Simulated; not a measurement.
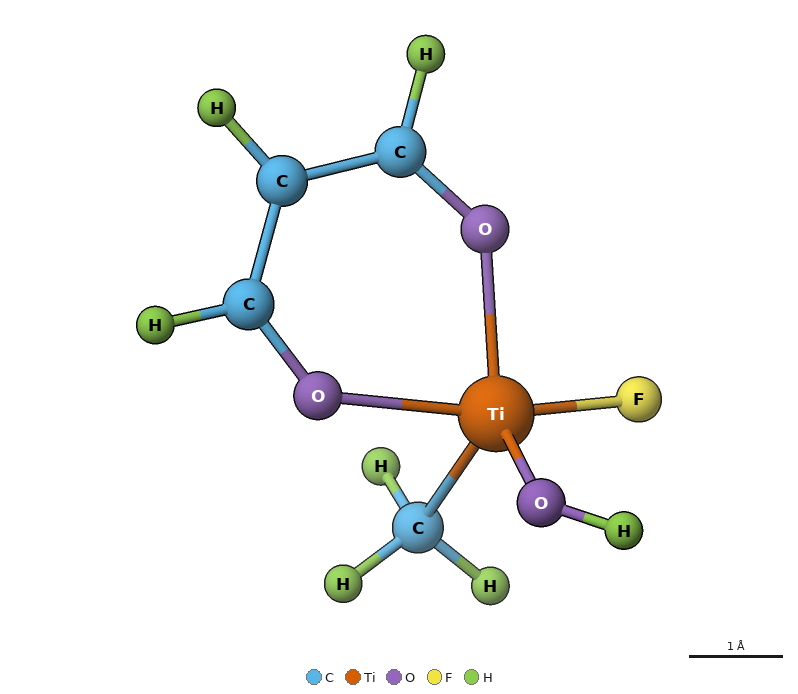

The picture shows the input geometry.

Input:

```yaml
crystal:
  periodic: [false, false, false]
  atoms:
    - {symbol: C, position_ang: [1.282920, -1.444992, -1.302534]}
    - {symbol: Ti, position_ang: [1.126350, 0.215568, -0.078318]}
    - {symbol: O, position_ang: [2.154801, 0.015426, 1.374998]}
    - {symbol: F, position_ang: [2.158335, 1.221407, -1.116862]}
    - {symbol: O, position_ang: [-0.286027, 1.612671, -0.257977]}
    - {symbol: C, position_ang: [-1.516595, 1.671822, 0.038850]}
    - {symbol: C, position_ang: [-2.253936, 0.660398, 0.626541]}
    - {symbol: C, position_ang: [-1.636872, -0.539764, 0.973884]}
    - {symbol: O, position_ang: [-0.428602, -0.811307, 0.768942]}
    - {symbol: H, position_ang: [2.278031, -1.457132, -1.751708]}
    - {symbol: H, position_ang: [0.532145, -1.321939, -2.092058]}
    - {symbol: H, position_ang: [1.090889, -2.367084, -0.754182]}
    - {symbol: H, position_ang: [3.023952, 0.403986, 1.496922]}
    - {symbol: H, position_ang: [-2.012964, 2.619787, -0.195660]}
    - {symbol: H, position_ang: [-3.301602, 0.812525, 0.841866]}
    - {symbol: H, position_ang: [-2.233624, -1.313973, 1.471496]}
basis:
  gaussian: {orbitals: def2-SVP}
hamiltonian: {xc: {name: revPBE}}
md: {timestep: 0.5 fs, n_steps: 50, ensemble: nve, temperature: 1500, initial_velocities: maxwell_boltzmann, seed: 997}
```

It was started with:

```sh
dft run in.yaml --threads 4 --pin off --events-out ev --progress --plain --max-ram 66560MiB --backend cuda --devices 0, --max-vram 37GiB
```

Result (its end):

```
mean field -36219.60339770 eV, -1331.0458743365 hartree, gradient 1.5e-5 eV, S^2 0.000000; 0 other end points of the search recorded, 0 dependent functions left out
the calculation of the forces begins
reference -36219.60351991 eV, -1331.0458788277 hartree; 43, 43 occupied and 135, 135 virtual orbitals, 1995 factors
md step    47: t =    23.50 fs  T =   794.5 K  F+E_penalty+E_count = -36219.60339770 eV  E_kin = 1.437757 eV  conserved = -36218.16564102 eV  (38 SCF iters)
these checks for a lower state are left out or cut short: starts, cluster_reference, orbital_swaps, neighbouring_geometries, increment
1995 factors; their error is unknown
mean field -36219.50809227 eV, -1331.0423719265 hartree, gradient 2.0e-5 eV, S^2 0.000000; 0 other end points of the search recorded, 0 dependent functions left out
the calculation of the forces begins
reference -36219.50821471 eV, -1331.0423764261 hartree; 43, 43 occupied and 135, 135 virtual orbitals, 1995 factors
md step    48: t =    24.00 fs  T =   742.9 K  F+E_penalty+E_count = -36219.50809227 eV  E_kin = 1.344335 eV  conserved = -36218.16375768 eV  (38 SCF iters)
these checks for a lower state are left out or cut short: starts, cluster_reference, orbital_swaps, neighbouring_geometries, increment
1995 factors; their error is unknown
mean field -36219.42057371 eV, -1331.0391556789 hartree, gradient 1.9e-5 eV, S^2 0.000000; 0 other end points of the search recorded, 0 dependent functions left out
the calculation of the forces begins
reference -36219.42069628 eV, -1331.0391601830 hartree; 43, 43 occupied and 135, 135 virtual orbitals, 1995 factors
md step    49: t =    24.50 fs  T =   695.6 K  F+E_penalty+E_count = -36219.42057371 eV  E_kin = 1.258757 eV  conserved = -36218.16181672 eV  (39 SCF iters)
these checks for a lower state are left out or cut short: starts, cluster_reference, orbital_swaps, neighbouring_geometries, increment
1995 factors; their error is unknown
mean field -36219.37047272 eV, -1331.0373145014 hartree, gradient 1.9e-5 eV, S^2 0.000000; 0 other end points of the search recorded, 0 dependent functions left out
the calculation of the forces begins
reference -36219.37059531 eV, -1331.0373190064 hartree; 43, 43 occupied and 135, 135 virtual orbitals, 1995 factors
1995 factors; their error is unknown
mean field -36219.37047272 eV, -1331.0373145014 hartree, gradient 2.3e-5 eV, S^2 0.000000; 1 other end points of the search recorded, 0 dependent functions left out
the calculation of the forces begins
reference -36219.37059531 eV, -1331.0373190063 hartree; 43, 43 occupied and 135, 135 virtual orbitals, 1995 factors
md step    50: t =    25.00 fs  T =   668.3 K  F+E_penalty+E_count = -36219.37047272 eV  E_kin = 1.209301 eV  conserved = -36218.16117131 eV  (26 SCF iters)
Total energy: -36219.37059531 eV, -1331.0373190063 hartree
Atom 0 at     1.247707    -1.631451    -1.284623 Å, force     1.092905     1.318792     0.216552 eV/Å
Atom 1 at     1.203004     0.123337    -0.095473 Å, force     0.603208     1.380669     1.147470 eV/Å
Atom 2 at     2.152255     0.148641     1.507861 Å, force    -3.134289     1.624851    -4.069494 eV/Å
Atom 3 at     2.014967     1.434912    -1.063068 Å, force    -0.078988    -1.380331     0.334708 eV/Å
Atom 4 at    -0.332712     1.706576    -0.375573 Å, force    -1.458531    -0.944790     0.474672 eV/Å
Atom 5 at    -1.612573     1.761291    -0.022469 Å, force     3.817136     0.587400    -1.399147 eV/Å
Atom 6 at    -2.180784     0.793417     0.750000 Å, force    -1.857996    -2.185570     3.304254 eV/Å
Atom 7 at    -1.516035    -0.465140     1.013412 Å, force    -0.772019    -0.481191    -1.071503 eV/Å
Atom 8 at    -0.444175    -1.050219     0.589625 Å, force    -0.165321     2.146383     0.375109 eV/Å
Atom 9 at     2.185886    -1.816948    -1.842614 Å, force    -0.046927    -0.135064     0.021659 eV/Å
Atom 10 at     0.503170    -1.145057    -1.918919 Å, force    -0.590577     0.028746    -0.820740 eV/Å
Atom 11 at     0.799086    -2.456354    -0.749883 Å, force    -0.066104    -0.753495     0.222368 eV/Å
Atom 12 at     2.689877    -0.266652     2.116393 Å, force     2.102037    -1.793544     2.355637 eV/Å
Atom 13 at    -2.069477     2.626692    -0.493526 Å, force    -0.968623     0.638865     0.134335 eV/Å
Atom 14 at    -3.173078     0.841963     1.430646 Å, force     1.810540     0.344691    -2.038791 eV/Å
Atom 15 at    -2.216249    -1.183086     1.454252 Å, force    -0.286453    -0.396411     0.812911 eV/Å
Dipole moment:    -0.449446    -0.276513     0.397714 e Å
```

The run converged.

The run behind this (16 atoms in its input) needed 2.6 min (wall time) on one NVIDIA H100 GPU, with 4 threads of AMD EPYC 7R13. The host and GPU were shared, and the program was a development build.
